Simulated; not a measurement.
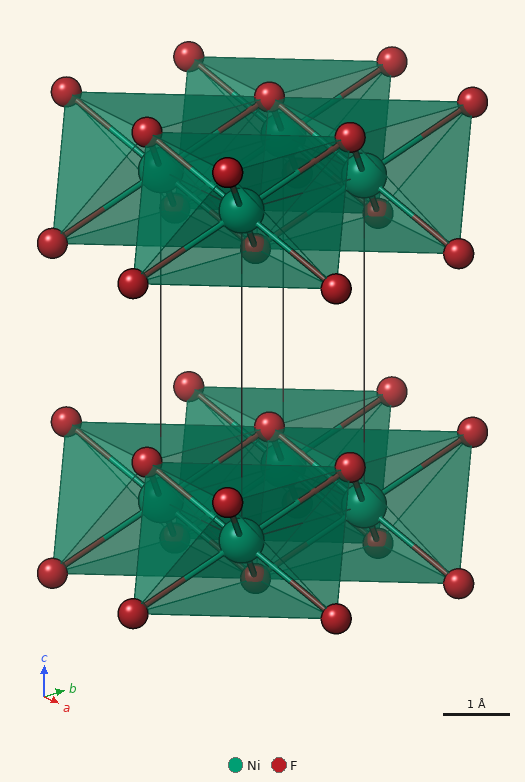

The structure (polyhedral view of the cell of the calculation, seen slightly off an axis; polyhedra are completed across the faces of the cell). An atom can appear more than once, as a periodic image.

## NiF₂: single-point calculation

- system: NiF₂ (3 atoms in the cell)
- method: DFT, PBE, plane waves, PAW, Ueff = 4 eV on Ni d, no spin polarisation

The structure was built on a prototype by a generator; it need not be a known phase.

Input:
```yaml
crystal:
  lattice:
    - [3.100229070821, 0.0, 0.0]
    - [-1.55011453541, 2.684877132882, 0.0]
    - [0.0, 0.0, 5.1200151919]
  atoms:
    - { symbol: Ni, position: [0.0, 0.0, 0.0] }
    - { symbol: F, position: [0.3333333333333, 0.6666666666667, 0.191283971] }
    - { symbol: F, position: [0.6666666666667, 0.3333333333333, 0.808716029] }
basis:
  ecutwfc: 420
  ecutrho_ratio: 4
kpoints:
  mp_grid: { grid: [8, 8, 5] }
hamiltonian:
  xc: pbe
  hubbard: { sites: [{ species: Ni, l: d, u_eff: 4.0 }], double_counting: fll }
scf:
  occupations: { method: gaussian, width: 0.05 }
output:
  forces: true
  stress: true
  write_density: true
  write_potential: true
  elf: true
  volumetric_format: npy
```

Command:
```bash
dft run input.yaml --threads 2 --pin off --max-ram 2662MiB --backend cpu --events-out ev --progress --plain --runs-dir out
```

What the program printed:
```
Ni: projections on atomic orbitals take those of the free atom [Ne] 3s2 3p6 3d8 4s2, of charge +0.00 (hamiltonian.pseudopotentials.projection_atoms); the dataset's partial waves leave at most 1.6e-6 of an orbital's norm unspanned inside its sphere
F: projections on atomic orbitals take those of the free atom [He] 2s2 2p5, of charge +0.00 (hamiltonian.pseudopotentials.projection_atoms); the dataset's partial waves leave at most 1.6e-8 of an orbital's norm unspanned inside its sphere
Engine: dft, aarch64-unknown-linux-gnu
Pseudopotentials: kind: paw
Pseudopotential: Ni, paw, valence charge 18, recommended cutoff 420 eV (normal), Ni.paw
Pseudopotential: F, paw, valence charge 7, recommended cutoff 420 eV (normal), F.paw
Functional definition: PBE
  parameter kappa = 0.804
  parameter beta = 0.06672455060314922
  exchange = pbe_x(kappa = kappa, mu = beta*pi^2/3)
  correlation = pbe_c(beta = beta)
Crystal: 3 atoms, lattice volume = 42.618 Å³
Basis set: ecut = 420 eV, 833 PW (Γ), exchange–correlation on 48×48×72 points (8 copies of the dense FFT grid, shifted against one another)
Bands: 20, of which v1, the nominal top of the filled ones, is band 16 counted from 1 (15 counted from 0)
Symmetry: 12 space group operations
Space group: P-3m1 (ITA 164), of the structure as read, at distance tolerance 3.5e-5 Å
k-points: 40 of 320
Non-local potential: Ni, projectors of the file, l = 0: 3, l = 1: 2, l = 2: 3, l = 3: 1
Non-local potential: F, projectors of the file, l = 0: 2, l = 1: 2, l = 2: 1
PAW form: soft (Blöchl's): semilocal exchange-correlation on the pseudo side does not see the compensation charge
PAW one-centre angular grid: Ni, 590 points (default); XC on 64 Gauss nodes
PAW one-centre angular grid: F, 110 points (default); XC on 64 Gauss nodes
Initial density: superposition of atomic densities (chi_scale 0.1, normalization cell, long waves of neutral atoms under a Hubbard term (reshape's long-wave potential 0.45 eV rms, cloud 1.81 Å wide))
Initial wavefunctions: pseudopotential atomic-orbital guess
Functional: x = pbe(κ = 0.804, μ = 0.2195149727645171), c = pbe(β = 0.06672455060314922)
SCF iter   1: F=—  HF=-7472.187408 eV  |F-HF|=—  |Δ(HF+E_count)|=         —  Δρ=5.37e-1  dr2=9.90e1  ethr=3.10e-3  ⟨swp⟩=5.2  Hψ=3542  notcnv=0
preconditioner: auto → LDOS  [metal: Δε(μ)=0.012 eV  Ē_g=15.755 eV  σ=0.050 eV  W_gap=0.13  n_scr=10 (ndim 8)  ℏωp=27.9 eV  f_vac=0.292  D(μ)=11.18/eV (n_scr^D=244)  β→1.0]
SCF iter   2: F=—  HF=-7571.568271 eV  |F-HF|=—  |Δ(HF+E_count)|=    9.94e1  Δρ=1.57e0  dr2=7.42e2  ethr=3.10e-3  ⟨swp⟩=11.5  Hψ=4338  notcnv=0  defer=35  recentre
SCF iter   3: F=—  HF=-7452.878353 eV  |F-HF|=—  |Δ(HF+E_count)|=    1.19e2  Δρ=9.09e-2  dr2=2.51e0  ethr=3.10e-3  ⟨swp⟩=5.2  Hψ=3499  notcnv=0  defer=5
SCF iter   4: F=—  HF=-7452.965309 eV  |F-HF|=—  |Δ(HF+E_count)|=   8.70e-2  Δρ=6.62e-2  dr2=1.75e0  ethr=3.10e-3  ⟨swp⟩=2.5  Hψ=1347  notcnv=0  defer=3
SCF iter   5: F=—  HF=-7452.786287 eV  |F-HF|=—  |Δ(HF+E_count)|=   1.79e-1  Δρ=2.67e-2  dr2=1.45e-1  ethr=3.10e-3  ⟨swp⟩=3.8  Hψ=1757  notcnv=0  defer=4
SCF iter   6: F=—  HF=-7452.799234 eV  |F-HF|=—  |Δ(HF+E_count)|=   1.29e-2  Δρ=1.28e-2  dr2=3.05e-2  ethr=4.53e-4  ⟨swp⟩=4.1  Hψ=1721  notcnv=0  defer=3
SCF iter   7: F=—  HF=-7452.818177 eV  |F-HF|=—  |Δ(HF+E_count)|=   1.89e-2  Δρ=8.18e-3  dr2=1.43e-2  ethr=9.53e-5  ⟨swp⟩=2.2  Hψ=1016  notcnv=0  defer=3
SCF iter   8: F=—  HF=-7452.827679 eV  |F-HF|=—  |Δ(HF+E_count)|=   9.50e-3  Δρ=3.23e-3  dr2=1.30e-3  ethr=4.47e-5  ⟨swp⟩=2.9  Hψ=1397  notcnv=0  defer=3
SCF iter   9: F=—  HF=-7452.828988 eV  |F-HF|=—  |Δ(HF+E_count)|=   1.31e-3  Δρ=1.37e-3  dr2=2.37e-4  ethr=4.07e-6  ⟨swp⟩=2.2  Hψ=1361  notcnv=0  defer=3
SCF iter  10: F=—  HF=-7452.829267 eV  |F-HF|=—  |Δ(HF+E_count)|=   2.80e-4  Δρ=7.63e-4  dr2=6.99e-5  ethr=7.40e-7  ⟨swp⟩=2.0  Hψ=1216  notcnv=0  defer=3
SCF iter  11: F=—  HF=-7452.829362 eV  |F-HF|=—  |Δ(HF+E_count)|=   9.42e-5  Δρ=3.12e-4  dr2=7.59e-6  ethr=2.18e-7  ⟨swp⟩=2.0  Hψ=1395  notcnv=0  defer=3
SCF iter  12: F=—  HF=-7452.829376 eV  |F-HF|=—  |Δ(HF+E_count)|=   1.45e-5  Δρ=1.61e-4  dr2=2.56e-6  ethr=2.37e-8  ⟨swp⟩=2.1  Hψ=1210  notcnv=0  defer=3
SCF iter  13: F=—  HF=-7452.829380 eV  |F-HF|=—  |Δ(HF+E_count)|=   4.38e-6  Δρ=7.59e-5  dr2=6.72e-7  ethr=7.99e-9  ⟨swp⟩=2.1  Hψ=1152  notcnv=0  defer=3
SCF iter  14: F=—  HF=-7452.829382 eV  |F-HF|=—  |Δ(HF+E_count)|=   1.20e-6  Δρ=3.53e-5  dr2=2.33e-7  ethr=2.10e-9  ⟨swp⟩=2.3  Hψ=1275  notcnv=0  defer=3
SCF iter  15: F=-7452.829382 eV  HF=-7452.829382 eV  |F-HF|=7.26e-10  |Δ(HF+E_count)|=   1.65e-7  Δρ=1.48e-5  dr2=5.31e-8  ethr=3.13e-10  ⟨swp⟩=10.1  Hψ=6275  notcnv=0
SCF 1 converged in 15 iterations: F = -7452.829382 eV  dr2 = 5.31e-8
  greatest PAW one-centre occupation: 1.001 electrons in one spin orbital (limit 2), on the Ni atom at site 0 (counted from 0), in its partial waves of l = 1
```

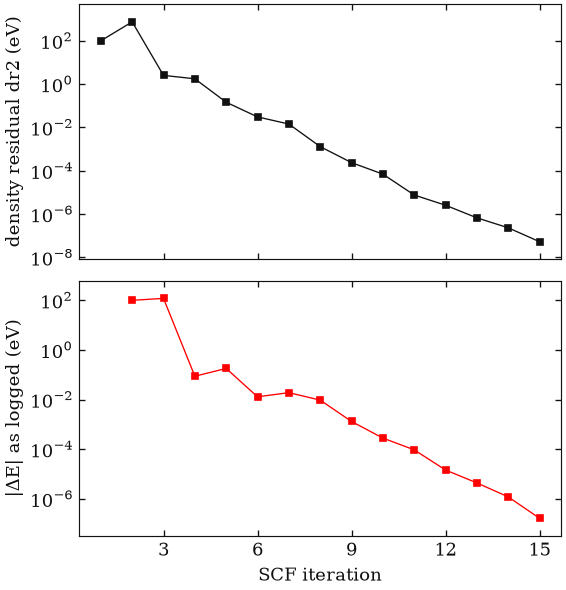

Convergence of the self-consistent field: density residual dr2 and size of the energy change against the SCF iteration. The residual comes down, with one marked jump up, by a factor of about 7, at step 2.

```
SCF converged after 15 iterations
Free energy (F): -7452.829382 eV
Harris-Foulkes:  -7452.829382 eV  (|F-HF|=7.26e-10)
Internal energy: -7452.824308 eV  (E = F + TS)
E sigma→0 (E₀):  -7452.826845 eV
Entropy (-TS):   -0.005074 eV (-1.691 meV/atom)
Fermi energy:    4.164674 eV
--- Per-component energies (eV) ---
  E_band       = -621.746308
  E_kinetic    = 687.458927
  E_local      = -7203.280009  (includes V_loc(G=0)·N_el)
  E_nonlocal   = 794.698972
  E_hartree    = 3044.170845
  E_xc         = -239.866597
  E_vxc        = -307.809430  (∫ρ·V_xc dr)
  E_hubbard    = 1.929420  (on-site DFT+U / exact-exchange correction)
  E_vhub       = -13.045621  (the Hubbard potential's part of the band-sum identity)
  E_paw        = -2036.821137  (= ΣΔE_a)
  E_vpaw       = -668.105194  (= ΣTr[D̂ρ^β])
  E_aug_tail   = 0.004897  (compensation charges beyond the density's cutoff)
  E_ewald      = -2501.119624
  E_smearing   = -0.005074  (= −TS)
  E_closure    = 0.000000  (closes the sum)
  Σ components = -7452.829382   (vs F -7452.829382, Δ=0.00e0)
--- Forces (eV/Å), atoms counted from 1 ---
  atom   1  Ni    -0.00000000     0.00000000     0.00000000
  atom   2  F      0.00000000    -0.00000000    -0.50363739
  atom   3  F     -0.00000000     0.00000000     0.50363739
  max |Σ_I F_I| component: 1.11e-16 eV/Å
--- Stress (GPa, compression-positive) ---
        0.788501      -0.000000      -0.000000
       -0.000000       0.788501      -0.000000
        0.000000      -0.000000      -3.707255
  P = ⅓ Tr σ = -0.7101 GPa (-7.101 kbar)
--- Band table (eV; the first three rows and the last of 40) ---
  k-point 0: bands = ["-98.3885", "-58.8487", "-58.8487", "-58.7269", "-19.7109", "-18.9510", "-2.2981", "-1.6855", "-1.6855", "-0.0017", "-0.0017", "0.4485", "1.4600", "1.4600", "2.1827", "4.4288", "4.4288", "7.2662", "12.0081", "14.1169"]
  k-point 1: bands = ["-98.3885", "-58.8487", "-58.8487", "-58.7269", "-19.7040", "-18.9591", "-2.2312", "-1.6830", "-1.6830", "-0.0055", "-0.0055", "0.3164", "1.4594", "1.4594", "2.1846", "4.4314", "4.4314", "7.5700", "11.2562", "14.9003"]
  k-point 2: bands = ["-98.3885", "-58.8487", "-58.8487", "-58.7269", "-19.6926", "-18.9726", "-2.1093", "-1.6793", "-1.6793", "-0.0114", "-0.0114", "0.0981", "1.4584", "1.4584", "2.1858", "4.4354", "4.4354", "8.2591", "10.1700", "15.9804"]
  k-point 39: bands = ["-98.3875", "-58.8603", "-58.8566", "-58.7248", "-19.1393", "-19.0928", "-2.3596", "-2.0201", "-1.7340", "-0.8080", "-0.4005", "-0.3300", "1.5202", "1.8143", "1.9098", "4.0439", "4.1572", "13.2345", "14.3881", "14.9510"]
Occupation matrices written to [file]
```

File rho_z.tsv:
```
# z_ang	rho[e/angstrom^3]
# format = dft-planar-average/11
# lattice	3.100229071	-0.000000000	0.000000000
# lattice	-1.550114535	2.684877133	0.000000000
# lattice	0.000000000	0.000000000	5.120015192
# sites	3
# site	28	0.000000000	0.000000000	0.000000000
# site	9	0.000000000	1.789918089	0.979376837
# site	9	1.550114535	0.894959044	4.140638354
0.000000	3.012654e0
0.142223	2.584517e0
0.284445	1.734828e0
0.426668	1.103284e0
0.568891	8.819846e-1
0.711113	9.459929e-1
0.853336	1.076040e0
0.995559	1.102310e0
1.137781	9.628749e-1
1.280004	6.962341e-1
1.422226	4.189335e-1
1.564449	2.284864e-1
1.706672	1.233943e-1
1.848894	6.705948e-2
1.991117	3.701532e-2
2.133340	2.115436e-2
2.275562	1.263778e-2
2.417785	8.726416e-3
2.560008	7.458467e-3
2.702230	8.726416e-3
2.844453	1.263778e-2
2.986676	2.115436e-2
3.128898	3.701532e-2
3.271121	6.705948e-2
3.413343	1.233943e-1
3.555566	2.284864e-1
3.697789	4.189335e-1
3.840011	6.962341e-1
3.982234	9.628749e-1
4.124457	1.102310e0
4.266679	1.076040e0
4.408902	9.459929e-1
4.551125	8.819846e-1
4.693347	1.103284e0
4.835570	1.734828e0
4.977793	2.584517e0
```

File v_z.tsv:
```
# z_ang	v_es[eV]	v_tot[eV]
# format = dft-planar-average/11
# xc	pbe
# density_cutoff_ev	1680
# datasets	Ni=:simpson_from_first_knot:soft	F=:simpson_from_first_knot:soft
# lattice	3.100229071	-0.000000000	0.000000000
# lattice	-1.550114535	2.684877133	0.000000000
# lattice	0.000000000	0.000000000	5.120015192
# sites	3
# site	28	0.000000000	0.000000000	0.000000000
# site	9	0.000000000	1.789918089	0.979376837
# site	9	1.550114535	0.894959044	4.140638354
0.000000	-8.058990e0	-2.027490e1
0.142223	-7.493642e0	-1.969196e1
0.284445	-6.138181e0	-1.831058e1
0.426668	-4.963060e0	-1.719065e1
0.568891	-3.765294e0	-1.602232e1
0.711113	-2.446695e0	-1.458847e1
0.853336	-1.260986e0	-1.309007e1
0.995559	-1.467669e-1	-1.150835e1
1.137781	1.237642e0	-9.469934e0
1.280004	3.219242e0	-6.632411e0
1.422226	5.550821e0	-3.215060e0
1.564449	7.959538e0	3.945314e-1
1.706672	9.576494e0	3.161914e0
1.848894	1.007458e1	4.600300e0
1.991117	1.036503e1	5.668437e0
2.133340	1.053804e1	6.472834e0
2.275562	1.063537e1	7.187664e0
2.417785	1.067883e1	7.791503e0
2.560008	1.069623e1	7.948318e0
2.702230	1.067883e1	7.791503e0
2.844453	1.063537e1	7.187664e0
2.986676	1.053804e1	6.472834e0
3.128898	1.036503e1	5.668437e0
3.271121	1.007458e1	4.600300e0
3.413343	9.576494e0	3.161914e0
3.555566	7.959538e0	3.945314e-1
3.697789	5.550821e0	-3.215060e0
3.840011	3.219242e0	-6.632411e0
3.982234	1.237642e0	-9.469934e0
4.124457	-1.467669e-1	-1.150835e1
4.266679	-1.260986e0	-1.309007e1
4.408902	-2.446695e0	-1.458847e1
4.551125	-3.765294e0	-1.602232e1
4.693347	-4.963060e0	-1.719065e1
4.835570	-6.138181e0	-1.831058e1
4.977793	-7.493642e0	-1.969196e1
```

Key numbers:

```csv
quantity,value
outcome,converged
space group (tolerance 0.01 Å),P-3m1 (164)
electrons treated,32
free energy,−7452.8294 eV
Fermi energy,4.165 eV
pressure,−0.71 GPa
largest force (length of the vector),0.504 eV/Å
hardware,"2 threads of Arm Neoverse V1, 24 GiB of memory available, shared host"
wall time,2.9 s (CPU time 5.4 s)
peak memory,0.33 GiB
```

Remarks:

Settings chosen away from the usual ones: kpoints.mp_grid.grid = [8, 8, 5], hamiltonian.hubbard = {"sites": [{"species": "Ni", "l": "d", "u_eff": 4.0}], "double_counting": "fll"}, magnetization = null. These settings are looser than, or depart from, a standard set-up, so the numbers are not reference values for this system. The run has no spin polarisation, so a magnetic state may lie lower.
